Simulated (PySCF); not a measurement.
**NMR shielding calculation, with input and output: CH$_{11}$Cl$_{2}$N$_{2}$Si$_{2}$ (charge +1)**

System: CH$_{11}$Cl$_{2}$N$_{2}$Si$_{2}$, charge +1.
Method: GIAO PBE0/pcSseg-1 NMR shielding, non-relativistic, gas phase (PySCF 2.14.0).

The geometry comes from this level: GFN2-xTB, proton held. Figures and captions count atoms from 1; the log counts them from 0 in places.

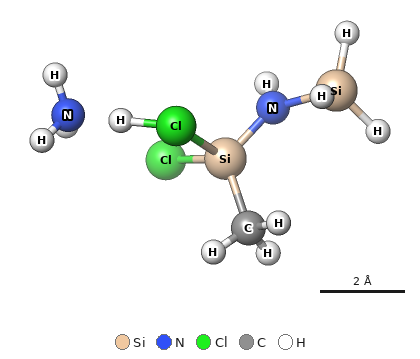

Figure 1. The input geometry (ball-and-stick view, seen on its broad side).

### The input
```
{"job": {"kind": "nmr", "xc": "PBE0", "basis": "pcSseg-1", "pop": false, "iso": false}, "charge": 1, "multiplicity": 1, "parts": [{"atoms": "0-12", "charge": 0, "multiplicity": 1}, {"atoms": "13-17", "charge": 1, "multiplicity": 1}]}
Si    -0.300790     0.917990    -0.648610
N      1.137830     0.201200    -0.114480
Si     1.422480    -1.139050     1.037720
Cl     0.035030     2.293080    -2.072870
Cl    -0.893290     2.247180     1.061840
C     -1.861820    -0.116610    -0.823950
H      1.988490     0.530580    -0.547600
H      0.476100    -0.879610     2.120180
H      2.819180    -0.965170     1.411570
H      1.114400    -2.375890     0.326970
H     -1.993410    -0.782700     0.024710
H     -1.818830    -0.735840    -1.716020
H     -2.753370     0.503220    -0.903000
N     -0.905790     4.808130     0.077320
H     -1.834880     5.216750     0.131900
H     -0.907890     3.557630     0.569970
H     -0.610520     4.795570    -0.896000
H     -0.263900     5.392360     0.606290
```

The first line tells a small driver script what to run in PySCF; the rest is the geometry in Å.

Run as:
```bash
OMP_NUM_THREADS=1 python <driver script> task.json out
```

### What the program printed
```
coarse grid: 16528 points
cycle   1  E = -1652.5996085453  dE =  6.698e-01  |g| = 5.675e-01  |ddm| = 3.668e+00
cycle   2  E = -1652.5625841666  dE =  3.702e-02  |g| = 7.103e-01  |ddm| = 1.077e+00
cycle   3  E = -1652.6725315879  dE = -1.099e-01  |g| = 1.004e-01  |ddm| = 6.317e-01
cycle   4  E = -1652.6746812359  dE = -2.150e-03  |g| = 3.291e-02  |ddm| = 1.148e-01
cycle   5  E = -1652.6749115275  dE = -2.303e-04  |g| = 7.409e-03  |ddm| = 3.065e-02
cycle   6  E = -1652.6749242284  dE = -1.270e-05  |g| = 1.697e-03  |ddm| = 9.147e-03
cycle   7  E = -1652.6749247873  dE = -5.589e-07  |g| = 5.516e-04  |ddm| = 1.973e-03
final grid: 139632 points
cycle   8  E = -1652.7060743094  dE = -4.119e-05  |g| = 8.566e-03  |ddm| = 2.162e-02
cycle   9  E = -1652.7060663029  dE =  8.006e-06  |g| = 1.026e-02  |ddm| = 1.301e-02
cycle  10  E = -1652.7060882836  dE = -2.198e-05  |g| = 1.396e-03  |ddm| = 7.675e-03
cycle  11  E = -1652.7060886283  dE = -3.446e-07  |g| = 3.730e-04  |ddm| = 1.368e-03
cycle  12  E = -1652.7060886585  dE = -3.026e-08  |g| = 8.292e-05  |ddm| = 3.285e-04
cycle  13  E = -1652.7060886600  dE = -1.454e-09  |g| = 2.248e-05  |ddm| = 9.335e-05
cycle  14  E = -1652.7060886601  dE = -9.732e-11  |g| = 6.492e-06  |ddm| = 2.387e-05
```

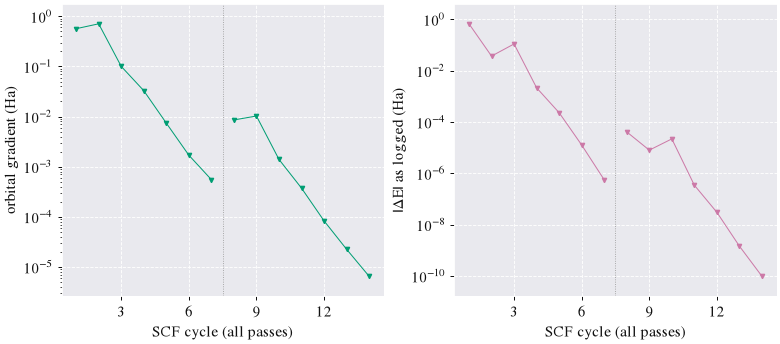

Figure 2. Convergence of the self-consistent field: orbital gradient and size of the energy change against the SCF cycle. The dotted line marks the change from a coarse to the final integration grid. The first 7 cycles use a coarse grid, the final grid takes over at cycle 8, and the field converges after 14 cycles in all.

```
converged SCF energy = -1652.7060886601

GIAO shielding tensors (ppm)
atom      isotropic    diamagn.    paramagn.     s11        s22        s33       span
  0 Si     320.815     880.008    -559.194    267.459    289.729    405.256    137.797
  1 N      215.471     327.950    -112.479    178.888    213.388    254.137     75.249
  2 Si     398.028     879.978    -481.950    360.948    393.239    439.898     78.950
  3 Cl     862.830    1150.011    -287.181    771.181    838.527    978.781    207.600
  4 Cl     752.359    1151.642    -399.283    667.859    700.055    889.164    221.305
  5 C      176.972     256.893     -79.921    163.094    172.649    195.173     32.078
  6 H       29.799      32.458      -2.660     21.130     28.570     39.696     18.566
  7 H       26.875      30.489      -3.614     22.660     26.961     31.005      8.344
  8 H       26.766      28.684      -1.918     22.854     24.904     32.539      9.685
  9 H       26.673      29.556      -2.884     22.494     25.012     32.512     10.018
 10 H       30.112      32.597      -2.486     25.726     28.037     36.572     10.846
 11 H       30.356      30.287       0.069     25.885     26.837     38.345     12.460
 12 H       30.406      29.174       1.232     25.782     28.605     36.830     11.048
 13 N      216.439     319.609    -103.170    205.515    209.729    234.073     28.558
 14 H       28.770      25.545       3.226     23.214     24.403     38.694     15.481
 15 H       10.260      22.186     -11.926    -10.527     -6.080     47.386     57.912
 16 H       28.442      29.175      -0.733     21.398     27.543     36.384     14.986
 17 H       28.762      26.254       2.509     23.202     24.422     38.662     15.460
```

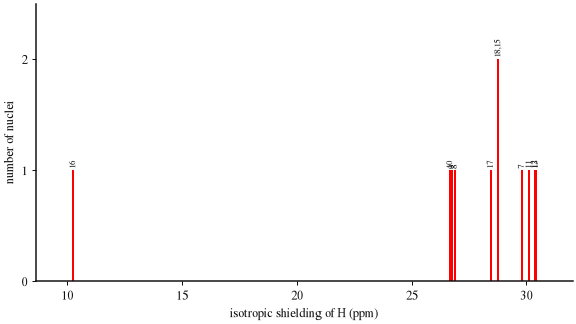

Figure 3. Isotropic shieldings of the hydrogen nuclei in this fixed geometry, labelled by atom number; shielding grows to the right, so chemical shift grows to the left. The least shielded is H16 (10.3 ppm), the most shielded H13 (30.4 ppm).

### Results in brief

| quantity | value |
| --- | --- |
| outcome | converged |
| total energy | −1652.706089 hartree |
| HOMO | −11.63 eV |
| LUMO | −3.69 eV |
| isotropic shielding, Si | 320.8 to 398.0 ppm |
| isotropic shielding, N | 215.5 to 216.4 ppm |
| isotropic shielding, Cl | 752.4 to 862.8 ppm |
| isotropic shielding, C | 177.0 ppm |
| isotropic shielding, H | 10.3 to 30.4 ppm |
| hardware | 1 CPU thread, shared host |
| wall time | 44 s |
| peak memory | 1.1 GiB |

Hardware: one thread of Intel Xeon Platinum 8259CL. The machine was shared with other jobs.
